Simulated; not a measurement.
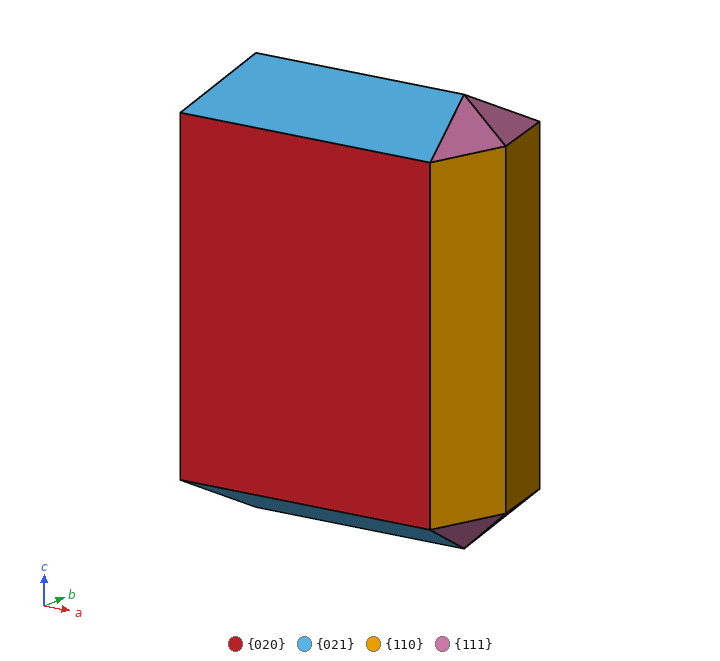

ThB, space group Cmcm (No. 63), a = 3.647 Å, b = 13.160 Å, c = 3.200 Å, α = 90.00°, β = 90.00°, γ = 90.00°. The shape was computed with the Donnay–Harker form of the Bravais–Friedel law: planes with larger spacing d grow more slowly and so show as larger faces; centring, glide planes and screw axes halve or divide d. Source: the end point of a relaxation at fixed volume with DFT LDA, scalar-relativistic, plane waves, PAW; the starting structure was generated, so it need not be a known form of this composition. Forms under 0.4 % of the area are left out.

How many faces does the whole crystal have, by form?

18 faces: 2 of {020}, 4 of {110}, 4 of {021} and 8 of {111}.

List the forms with their spacings and shares.

| form | faces | d (Å) | share of area (%) |
| --- | --- | --- | --- |
| {020} | 2 | 6.580 | 44.9 |
| {110} | 4 | 3.515 | 28.0 |
| {021} | 4 | 2.878 | 22.2 |
| {111} | 8 | 2.366 | 4.9 |

The LDA fixed-volume relaxation behind this (4 atoms in its input) took 40 s of wall time on 4 threads (processor not recorded). The program was a development build.
